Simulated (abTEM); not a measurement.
# Monolayer WSeS in a transmission electron microscope

Monolayer WSeS (WS₂ with one face made of Se), with a = 3.252 Å in the plane. Simulated picture (abTEM, multislice) for a parallel beam of 60 keV electrons through the single layer, with a spherical aberration of −8.0 µm and a 35 mrad aperture. Underfocus counts as positive. On the right, the intensity at the marked columns in five pictures at separate settings of the focus.

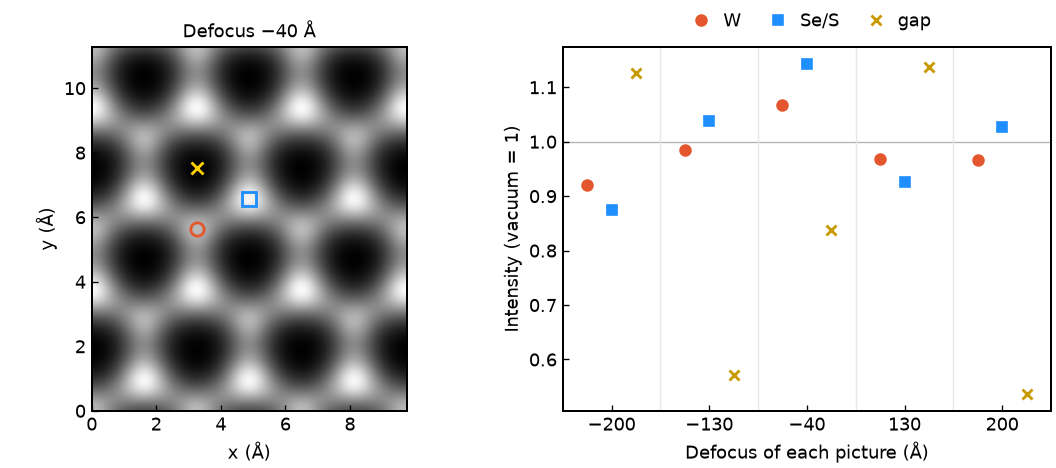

The Se/S column is dark at a defocus of −200 Å (0.87 of the vacuum level) and bright at −40 Å (1.14). So a spot's brightness alone doesn't tell whether an atom sits there. In the picture shown, the darkest of these places is the gap between the columns (0.84) and the brightest the Se/S column (1.14).

Cost of the run (abTEM, HRTEM image, WSeS): 7.4 s of wall time on 1 thread of Arm Neoverse N1, shared host.
